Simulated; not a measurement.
CH$_{4}$BN and related structures: several calculations on one system

### Relaxation

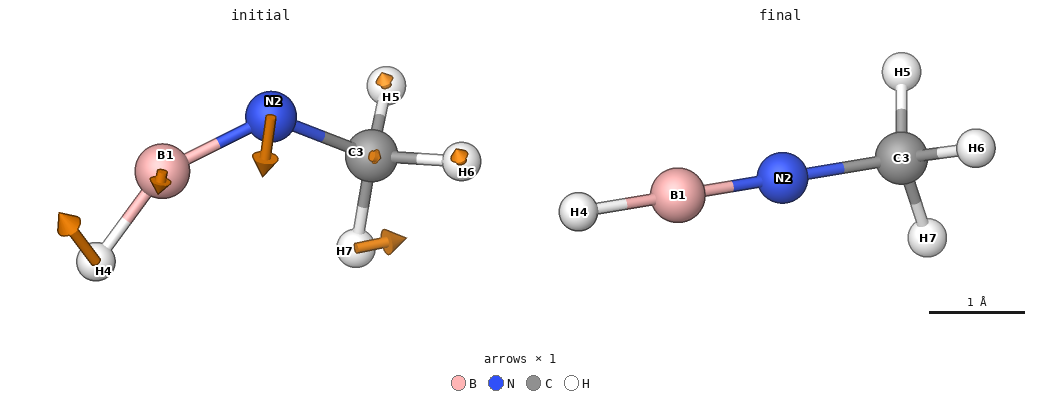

The structure of CH$_{4}$BN before (left) and after (right) a relaxation, at one scale. The orange arrows give the displacements, at their true length.

Style: ball-and-stick. Shown at a tilt.

It is one of the separated products of a reaction.

These are results of RKS PBE0-D4/def2-TZVP, not measurements. (force threshold 0.005 eV/Å; at most 200 steps)

Summarise the run.

The largest move after the best rigid fit is that of H4, 0.85 Å. Largest moves by element: H 0.85 Å, N 0.74 Å, B 0.28 Å, C 0.13 Å. Near-neighbour distances that change, for instance: B1–N2 1.312 → 1.233 Å, N2–C3 1.427 → 1.401 Å, B1–H4 1.193 → 1.172 Å. Bond angles that change, for instance: B1–N2–C3 130.9° → 180.0°, N2–B1–H4 146.1° → 180.0°, N2–C3–H7 114.2° → 111.1°. Over 7 geometry steps the energy falls by 26.8 kcal/mol. The largest force component goes from 4.1 to 0.00054 eV/Å.

### Relaxation

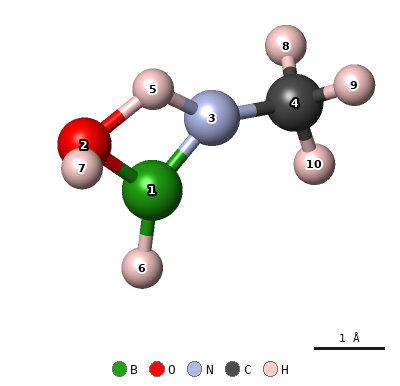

CH6BNO (started from a transition state, displaced along its imaginary mode), before the relaxation. The picture is a ball-and-stick view, seen from a free direction.

Method: RKS PBE0-D4/def2-TZVP.

Input file:
```yaml
crystal:
  periodic: [false, false, false]
  atoms:
    - {symbol: B, position_ang: [-0.454829, 0.481948, -0.893948]}
    - {symbol: O, position_ang: [0.512414, 0.240151, -1.986448]}
    - {symbol: N, position_ang: [0.201955, -0.190709, 0.087763]}
    - {symbol: C, position_ang: [-0.113488, -0.517725, 1.460386]}
    - {symbol: H, position_ang: [0.935826, -0.286221, -0.875319]}
    - {symbol: H, position_ang: [-1.466829, 1.093759, -1.061366]}
    - {symbol: H, position_ang: [0.989941, 1.013090, -2.293865]}
    - {symbol: H, position_ang: [-0.174694, -1.600520, 1.622080]}
    - {symbol: H, position_ang: [0.645834, -0.139377, 2.154816]}
    - {symbol: H, position_ang: [-1.076130, -0.094496, 1.785700]}
basis:
  gaussian: {orbitals: def2-TZVP}
hamiltonian: {xc: pbe0, dispersion: d4}
relax: {f_tol: 0.005, max_steps: 200}
```

Run as
```bash
dft run in.yaml --threads 4 --pin off --events-out ev --progress --plain --max-ram 9574MiB
```

> Where does the relaxation end?

After 11 accepted moves (13 points after the start) the energy has fallen by 238.0 kJ/mol. Largest force component: 2.6 eV/Å at the start, 0.0016 eV/Å at the end. The line search rejected the trial steps at points 8, 12 of the run, counted from 0. The largest moves after the best rigid fit, 1.00 Å, are those of H5 and H7. Largest moves by element: H 1.00 Å, O 0.38 Å, B 0.34 Å, N 0.24 Å, C 0.09 Å. Near-neighbour distances that change, for instance: O2–H5 1.300 → 2.555 Å, B1–H5 1.589 → 2.075 Å, N3–H5 1.215 → 1.008 Å, B1–O2 1.479 → 1.374 Å. Among the angles between lasting bonds that change: B1–N3–H5 76.0° → 118.5°, C4–N3–H5 150.1° → 115.2°, O2–B1–N3 97.9° → 118.7°. Among other motions, groups turn about B1–O2 by about 70°.

The structure at the end:

```xyz
10

B    -0.1201    0.4832   -0.9405
O     0.5708    0.5898   -2.1229
N     0.4238   -0.2909    0.0851
C    -0.1559   -0.5131    1.3841
H     1.3085   -0.7477   -0.0750
H    -1.1741    1.0389   -0.7748
H     0.1188    1.1397   -2.7623
H    -0.3553   -1.5741    1.5686
H     0.4886   -0.1459    2.1899
H    -1.1052    0.0201    1.4477
```

After the run, drawn alike:

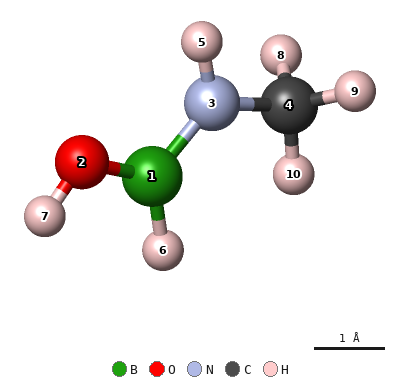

### Reaction

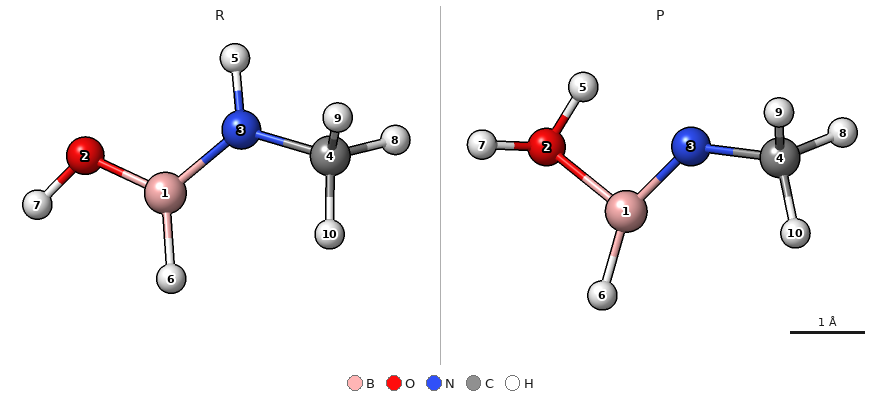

Reactant (R) and product (P) of one elementary step of CH6BNO. Style: ball-and-stick. Shown at a tilt.

Stationary points at PBE0-D4/def2-TZVP, single-point energies with CCSD(T)/CBS, r2SCAN0-D4, RPA@PBE, B3LYP-D4, SPW92 (LDA), PBE0-D4 (def2-TZVPP where no basis is named). The energies are electronic, without zero-point or thermal terms, and both ends are the minima reached downhill from the saddle, with any fragments still in contact. CCSD(T)/CBS stands for a frozen-core estimate: MP2 correlation extrapolated from def2-TZVPP and def2-QZVPP, CCSD(T) minus MP2 from the smaller set.

Question: Predict the saddle point between them and the barrier.

Answer: From R over the saddle to P, a bond forms: O2–H5 (2.55 → 1.08 → 0.99 Å). A bond breaks: N3–H5 (1.01 → 1.56 → 1.96 Å). Bonds that stay but change much: B1–O2 (1.37 → 1.58 → 1.64 Å). The saddle has one imaginary mode, 712i cm⁻¹. With CCSD(T)/CBS the barrier is 66.6 kcal/mol from R and 2.2 kcal/mol from P, and P lies 64.4 kcal/mol above R.

```
      level  barrier from R (kcal/mol)  barrier from P (kcal/mol)  P less R (kcal/mol)
CCSD(T)/CBS                       66.6                        2.2                 64.4
 r2SCAN0-D4                       68.0                        1.5                 66.5
    RPA@PBE                       65.7                        2.0                 63.7
   B3LYP-D4                       66.4                        2.0                 64.4
SPW92 (LDA)                       58.3                       −2.0                 60.3
    PBE0-D4                       65.7                        1.0                 64.7
```

Against CCSD(T)/CBS, B3LYP-D4 comes closest on the barrier from R (−0.2 kcal/mol) and SPW92 (LDA) misses most (−8.3 kcal/mol).

The saddle point in the same view, with dashed sticks for the bonds that form or break:

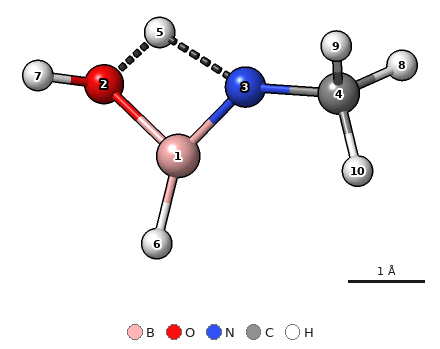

### Path

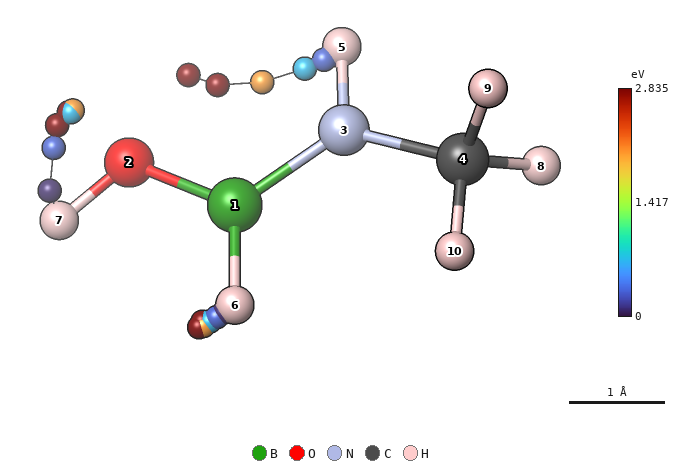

NEB run on CH6BNO. Images are numbered from 0 (start) to 6 (end). The start is drawn whole; smaller spheres mark the moving atoms (H) in the later images, joined by lines and coloured by the energy of the image relative to the start. A ball-and-stick model, seen at a tilt.

Level of theory: RKS PBE0-D4/def2-SVP. Settings: 5 movable images; climbing image.

Question: What moves, how far, and at what cost in energy?

Answer: A hydrogen atom shifts from one atom to another. Breaking: N3–H5 (1.01 → 1.96 Å). Forming: O2–H5 (2.55 → 0.99 Å). No barrier shows: the energy is highest at the end, and the end lies 2.83 eV above the start. The band converged in 10 iterations. The largest component of the band force went from 3.9 to 0.043 eV/Å. The largest force component is 0.41 eV/Å at the start and 0.45 eV/Å at the end; unless such forces sit on atoms held in place, that end is no minimum, and the barrier measured from it can be far off.

Time and hardware: 21 of the runs behind this (inputs of 7 to 10 atoms) took 1.9 s to 3.1 min of wall time each (median 5.5 s), on 4 threads of Intel Xeon at 2.5 GHz. Among them: PBE0-D4/def2-TZVPP (3 runs, 10 atoms), 3.3 to 4.2 s each; B3LYP-D4/def2-TZVPP (3 runs, 10 atoms), 3.2 to 4.3 s each; r2SCAN0-D4/def2-TZVPP (3 runs, 10 atoms), 4.1 to 5.5 s each; PBE0-D4/def2-TZVP relaxation (7 atoms), 15 s; PBE0-D4/def2-TZVP (10 atoms), 53 s; PBE0-D4/def2-TZVP vibrational analysis (3 runs, 10 atoms), 2.3 to 3.1 min each. This isn't a like-for-like benchmark. The hosts were shared, and the program was a development build.
